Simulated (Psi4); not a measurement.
Run report: GeH₂Cl, property calculation (part 1 of 2)

The run: property calculation of GeH₂Cl, multiplicity 2, SMILES [Cl][GeH2]. Method and program: PBE/aug-cc-pV5Z, UKS (Psi4 1.11).

The geometry comes from this level: PBE0-D4/def2-TZVP.

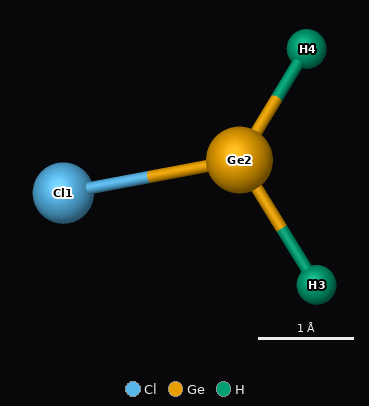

*The input geometry (ball-and-stick view, seen at a tilt; atoms are numbered from 1 in the order of the input). Sticks mark near contacts.*

## The input (job.in)
```
memory 1.6 GB

molecule {
  0 2
  Cl    -1.562900     0.305200     0.993500
  Ge     0.106700    -0.451100    -0.141600
  H      0.072700     0.259600    -1.514200
  H      1.383400    -0.113700     0.662300
  units angstrom
  symmetry c1
}

set globals {
  basis                aug-cc-pV5Z
  reference            uks
  puream               true
  scf_type             df
  dft_radial_points    99
  dft_spherical_points 590
  maxiter              150
}

e_tot, wfn = energy("pbe", return_wfn=True)
oeprop(wfn, "DIPOLE", "QUADRUPOLE", "MULLIKEN_CHARGES", "LOWDIN_CHARGES", title="PBE")
```

Hardware: 1 thread of Intel Xeon (Granite Rapids), 64 GiB of memory available, shared host.

Run as:
```bash
psi4 job.in job.out -n 1
```

## Log
```
Psi4 1.11 release

   => Loading Basis Set <=

    Name: AUG-CC-PV5Z
    Role: ORBITAL
    Keyword: BASIS

         ---------------------------------------------------------
                                   SCF
                              UKS Reference
                        1 Threads,   1525 MiB Core
         ---------------------------------------------------------

  ==> Geometry <==

    Molecular point group: c1
    Full point group: C1

    Geometry (in Angstrom), charge = 0, multiplicity = 2:

       Center              X                  Y                   Z               Mass
    ------------   -----------------  -----------------  -----------------  -----------------
         CL          -1.154463426211     0.508312299335     0.782367891018    34.968852682000
         GE           0.515136573789    -0.247987700665    -0.352732108982    73.921177761000
         H            0.481136573789     0.462712299335    -1.725332108982     1.007825032230
         H            1.791836573789     0.089412299335     0.451167891018     1.007825032230

  Running in c1 symmetry.

  Rotational constants: A =      3.85721  B =      0.14790  C =      0.14500 [cm^-1]
  Rotational constants: A = 115636.26326  B =   4433.91740  C =   4347.12679 [MHz]
  Nuclear repulsion =  161.647276263878894

  Charge       = 0
  Multiplicity = 2
  Electrons    = 51
  Nalpha       = 26
  Nbeta        = 25

  ==> Algorithm <==

  SCF Algorithm Type is DF.
  DIIS enabled.
  MOM disabled.
  Fractional occupation disabled.
  Guess Type is SAD.
  Energy threshold   = 1.00e-06
  Density threshold  = 1.00e-06
  Integral threshold = 1.00e-12

  ==> Primary Basis <==

  Basis Set: AUG-CC-PV5Z
    Blend: AUG-CC-PV5Z
    Number of shells: 101
    Number of basis functions: 431
    Number of Cartesian functions: 592
    Spherical Harmonics?: true
    Max angular momentum: 5

  ==> DFT Potential <==

   => LibXC <=

    Version 7.1.2

   => Composite Functional: PBE <=

    PBE GGA Exchange-Correlation Functional

    Deriv               =              1
    GGA                 =           TRUE
    Meta                =          FALSE

    Exchange Hybrid     =          FALSE
    MP2 Hybrid          =          FALSE

   => Exchange Functionals <=

    1.0000     XC_GGA_X_PBE

   => Correlation Functionals <=

    1.0000     XC_GGA_C_PBE

   => LibXC Density Thresholds  <==

    XC_GGA_C_PBE:  1.00E-12
    XC_GGA_X_PBE:  1.00E-15

   => Molecular Quadrature <=

    Radial Scheme          =       TREUTLER
    Pruning Scheme         =           NONE
    Nuclear Scheme         =       TREUTLER

    Blocking Scheme        =         OCTREE
    BS radius alpha        =              1
    Pruning alpha          =              1
    Radial Points          =             99
    Spherical Points       =            590
    Total Points           =         227517
    Total Blocks           =           1729
    Max Points             =            256
    Max Functions          =            427
    Weights Tolerance      =       1.00E-15

   => Loading Basis Set <=

    Name: (AUG-CC-PV5Z AUX)
    Role: JKFIT
    Keyword: DF_BASIS_SCF

  ==> Integral Setup <==

  ==> DiskDFJK: Density-Fitted J/K Matrices <==

    J tasked:                  Yes
    K tasked:                   No
    wK tasked:                  No
    Integrals threads:           1
    Memory [MiB]:              569
    Algorithm:                Disk
    Integral Cache:           NONE
    Schwarz Cutoff:          1E-12
    Fitting Condition:       1E-10

   => Auxiliary Basis Set <=

  Basis Set: (AUG-CC-PV5Z AUX)
    Blend: AUG-CC-PV5Z-JKFIT
    Number of shells: 161
    Number of basis functions: 791
    Number of Cartesian functions: 1160
    Spherical Harmonics?: true
    Max angular momentum: 6

  Cached 20.0% of DFT collocation blocks in 0.457 [GiB].

  Minimum eigenvalue in the overlap matrix is 1.2116794319E-05.
  Reciprocal condition number of the overlap matrix is 1.2389085754E-06.
    Using symmetric orthogonalization.

  ==> Pre-Iterations <==

  SCF Guess: Superposition of Atomic Densities via on-the-fly atomic UHF (no occupation information).

   -------------------------
    Irrep   Nso     Nmo
   -------------------------
     A        431     431
   -------------------------
    Total     431     431
   -------------------------

  ==> Iterations <==

                           Total Energy        Delta E     RMS |[F,P]|

   @DF-UKS iter SAD: -2534.89417115750803   -2.53489e+03   0.00000e+00
   @DF-UKS iter   1: -2535.63210999890453   -7.37939e-01   9.46636e-03 ADIIS/DIIS
   @DF-UKS iter   2: -2460.71171448540690    7.49204e+01   2.56918e-02 ADIIS/DIIS
   @DF-UKS iter   3: -2536.89535390979745   -7.61836e+01   3.70022e-03 ADIIS/DIIS
   @DF-UKS iter   4: -2536.76890682857265    1.26447e-01   2.96050e-03 ADIIS/DIIS
   @DF-UKS iter   5: -2537.91320552086518   -1.14430e+00   8.27896e-04 ADIIS/DIIS
   @DF-UKS iter   6: -2537.95943079705376   -4.62253e-02   2.62117e-04 ADIIS/DIIS
   @DF-UKS iter   7: -2537.96539821883425   -5.96742e-03   1.16960e-04 ADIIS/DIIS
   @DF-UKS iter   8: -2537.96653534252391   -1.13712e-03   2.03579e-05 DIIS
   @DF-UKS iter   9: -2537.96657262553481   -3.72830e-05   7.09176e-06 DIIS
   @DF-UKS iter  10: -2537.96657669659317   -4.07106e-06   2.56647e-06 DIIS
   @DF-UKS iter  11: -2537.96657713579043   -4.39197e-07   7.09683e-07 DIIS
  Energy and wave function converged.

  ==> Post-Iterations <==

   Electrons on quadrature grid:
      Nalpha   =   25.9999999414 ; deviation = -5.857e-08
      Nbeta    =   24.9999999747 ; deviation = -2.534e-08
      Ntotal   =   50.9999999161 ; deviation = -8.391e-08

   @Spin Contamination Metric:   1.642602650E-03
   @S^2 Expected:                7.500000000E-01
   @S^2 Observed:                7.516426027E-01
   @S   Expected:                5.000000000E-01
   @S   Observed:                5.000000000E-01

    Orbital Energies [Eh]
    ---------------------

    Alpha Occupied:

       1A   -397.066805     2A   -100.656937     3A    -49.171443
       4A    -43.785140     5A    -43.784064     6A    -43.782755
       7A     -9.176222     8A     -6.997545     9A     -6.991816
      10A     -6.990288    11A     -5.996396    12A     -4.214200
      13A     -4.211539    14A     -4.207834    15A     -1.121713
      16A     -1.120149    17A     -1.117292    18A     -1.116565
      19A     -1.115152    20A     -0.749670    21A     -0.509009
      22A     -0.349651    23A     -0.346295    24A     -0.305411
      25A     -0.280215    26A     -0.203983

    Alpha Virtual:

      27A     -0.056290    28A     -0.028953    29A      0.001342
      30A      0.006643    31A      0.010714    32A      0.012160
      33A      0.023859    34A      0.037981    35A      0.045233
      36A      0.047959    37A      0.055316    38A      0.056879
      39A      0.075007    40A      0.080041    41A      0.087431
      42A      0.099099    43A      0.102991    44A      0.107576
      45A      0.116856    46A      0.117141    47A      0.137930
      48A      0.146160    49A      0.149723    50A      0.155835
      51A      0.159078    52A      0.166114    53A      0.169455
      54A      0.192628    55A      0.219255    56A      0.222506
      57A      0.222908    58A      0.229298    59A      0.237007
      60A      0.251915    61A      0.256660    62A      0.259648
      63A      0.266534    64A      0.268329    65A      0.286881
      66A      0.287800    67A      0.306157    68A      0.308235
      69A      0.320629    70A      0.332606    71A      0.342490
      72A      0.369736    73A      0.390905    74A      0.402450
      75A      0.407891    76A      0.415609    77A      0.422827
      78A      0.431215    79A      0.432580    80A      0.452430
      81A      0.478125    82A      0.485062    83A      0.496077
      84A      0.501125    85A      0.522810    86A      0.530407
      87A      0.541029    88A      0.543219    89A      0.554661
      90A      0.564030    91A      0.579937    92A      0.582071
      93A      0.596150    94A      0.599819    95A      0.628606
      96A      0.629037    97A      0.635786    98A      0.648616
      99A      0.667544   100A      0.670361   101A      0.671790
     102A      0.679009   103A      0.695806   104A      0.697743
     105A      0.699561   106A      0.710001   107A      0.714898
     108A      0.739243   109A      0.741987   110A      0.764158
     111A      0.776949   112A      0.785936   113A      0.812236
     114A      0.825647   115A      0.834762   116A      0.838179
     117A      0.873641   118A      0.874869   119A      0.918358
     120A      0.932555   121A      0.945600   122A      0.984217
     123A      0.993928   124A      1.022110   125A      1.034171
     126A      1.061748   127A      1.089397   128A      1.091275
     129A      1.118194   130A      1.161324   131A      1.201608
     132A      1.206646   133A      1.207068   134A      1.224498
     135A      1.235788   136A      1.239988   137A      1.242174
     138A      1.254152   139A      1.256779   140A      1.277848
     141A      1.288291   142A      1.289089   143A      1.304853
     144A      1.310970   145A      1.321930   146A      1.323776
     147A      1.344696   148A      1.360220   149A      1.379041
     150A      1.381215   151A      1.385522   152A      1.399174
     153A      1.399339   154A      1.415001   155A      1.418660
     156A      1.423475   157A      1.452775   158A      1.464699
     159A      1.469575   160A      1.474633   161A      1.481074
     162A      1.495541   163A      1.498733   164A      1.514721
     165A      1.533616   166A      1.547046   167A      1.559125
     168A      1.574556   169A      1.605755   170A      1.623224
     171A      1.656613   172A      1.661876   173A      1.696215
     174A      1.698399   175A      1.730580   176A      1.739092
     177A      1.747132   178A      1.758966   179A      1.773180
     180A      1.814681   181A      1.826510   182A      1.836962
     183A      1.846305   184A      1.873596   185A      1.919820
     186A      1.923606   187A      1.937689   188A      1.997419
     189A      2.016923   190A      2.045611   191A      2.061573
     192A      2.063123   193A      2.095088   194A      2.104128
     195A      2.136298   196A      2.139623   197A      2.159898
     198A      2.194515   199A      2.271293   200A      2.295501
     201A      2.306438   202A      2.323141   203A      2.350457
     204A      2.413718   205A      2.416348   206A      2.464239
     207A      2.502999   208A      2.522065   209A      2.546873
     210A      2.563417   211A      2.602698   212A      2.643447
     213A      2.672446   214A      2.704231   215A      2.720138
     216A      2.728531   217A      2.802280   218A      2.817016
     219A      2.868266   220A      2.883688   221A      2.887635
     222A      2.896718   223A      2.916076   224A      2.917184
     225A      2.931384   226A      2.940007   227A      2.953475
     228A      2.977822   229A      3.001111   230A      3.006815
     231A      3.013474   232A      3.043019   233A      3.063570
     234A      3.072074   235A      3.098972   236A      3.111646
     237A      3.129241   238A      3.134604   239A      3.153577
     240A      3.169619   241A      3.176851   242A      3.201507
     243A      3.221839   244A      3.230028   245A      3.239851
     246A      3.294216   247A      3.296018   248A      3.339165
     249A      3.350304   250A      3.372903   251A      3.386906
     252A      3.393858   253A      3.412856   254A      3.450276
     255A      3.465286   256A      3.468414   257A      3.509779
     258A      3.521743   259A      3.529194   260A      3.555756
     261A      3.570513   262A      3.601211   263A      3.630285
     264A      3.656347   265A      3.657801   266A      3.676528
     267A      3.706327   268A      3.708329   269A      3.739620
     270A      3.763167   271A      3.784472   272A      3.826066
     273A      3.844885   274A      3.871829   275A      3.878052
     276A      3.898367   277A      3.904362   278A      3.927649
     279A      3.936562   280A      3.961873   281A      3.970450
     282A      3.994827   283A      4.020281   284A      4.026045
     285A      4.038793   286A      4.084252   287A      4.117024
     288A      4.128747   289A      4.148712   290A      4.180737
     291A      4.226571   292A      4.246270   293A      4.260183
     294A      4.274333   295A      4.328908   296A      4.330314
     297A      4.373319   298A      4.394388   299A      4.429749
     300A      4.452660   301A      4.472244   302A      4.563474
     303A      4.573637   304A      4.590051   305A      4.604916
     306A      4.687667   307A      4.812257   308A      4.910893
     309A      4.966995   310A      4.971766   311A      5.092574
     312A      5.112120   313A      5.112421   314A      5.190995
     315A      5.258305   316A      5.277395   317A      5.410431
     318A      5.422519   319A      5.554529   320A      5.574426
     321A      5.621694   322A      5.636595   323A      5.684961
     324A      5.707708   325A      5.747112   326A      5.846523
     327A      5.900910   328A      5.925610   329A      5.986350
     330A      6.073552   331A      6.095669   332A      6.138107
     333A      6.139165   334A      6.192617   335A      6.228083
     336A      6.283102   337A      6.381730   338A      6.403101
     339A      6.504004   340A      6.632861   341A      6.704050
     342A      6.778009   343A      6.789929   344A      6.935904
     345A      6.942862   346A      6.954257   347A      6.967371
     348A      7.040277   349A      7.053077   350A      7.101273
     351A      7.233316   352A      7.235610   353A      7.258072
     354A      7.274727   355A      7.323635   356A      7.344874
     357A      7.413346   358A      7.482239   359A      7.498956
     360A      7.515126   361A      7.593905   362A      7.640326
     363A      7.685395   364A      7.781672   365A      7.807486
     366A      7.847805   367A      7.920735   368A      7.941202
     369A      9.118791   370A      9.759014   371A     10.172865
     372A     10.199640   373A     10.213691   374A     10.390624
     375A     10.458563   376A     10.895720   377A     12.517210
     378A     12.579916   379A     12.580251   380A     12.591837
     381A     12.697561   382A     12.743175   383A     12.744575
     384A     12.753900   385A     12.759057   386A     12.777186
     387A     12.779033   388A     12.782838   389A     12.789223
     390A     12.807967   391A     12.817986   392A     12.832819
     393A     12.886304   394A     12.890506   395A     12.908831
     396A     12.913391   397A     12.966914   398A     12.976448
     399A     12.983910   400A     12.988253   401A     13.091196
     402A     13.196688   403A     13.198763   404A     13.381537
     405A     13.498230   406A     13.540276   407A     13.548776
     408A     13.661698   409A     13.853530   410A     13.974004
     411A     13.990824   412A     14.036460   413A     14.062446
```

Cost: the Psi4 run behind this (4 atoms in its input) needed 1.7 min of wall time on one thread of Intel Xeon 6975P-C (Granite Rapids). The machine was shared, so the time is rough.
